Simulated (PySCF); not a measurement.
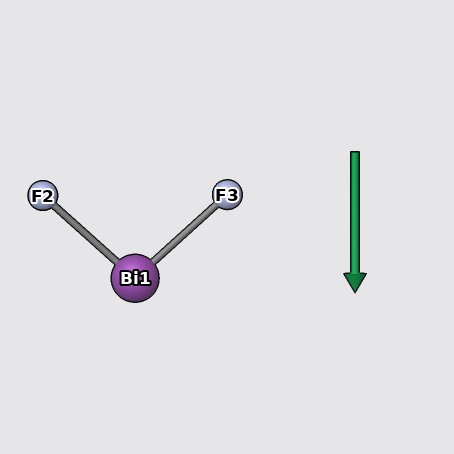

The arrow beside the molecule shows the direction of the dipole moment, from the negative to the positive end (its length means nothing). Charge 0, doublet. Computed geometry: PBE0/def2-TZVP with core potentials optimisation. Properties computed with UKS-based PBE0, Bi def2-TZVP with ECP60, F def2-TZVP; scalar-relativistic core potentials; density fitting (PySCF 2.14.0).

> Estimate the dipole moment.

4.33 D; it points from the side of F2, F3 to the side of Bi1 (the outermost atoms at the two ends).

Timing: the PySCF run behind this (3 atoms in its input) needed 21 s (wall time) on 4 threads (processor not recorded).
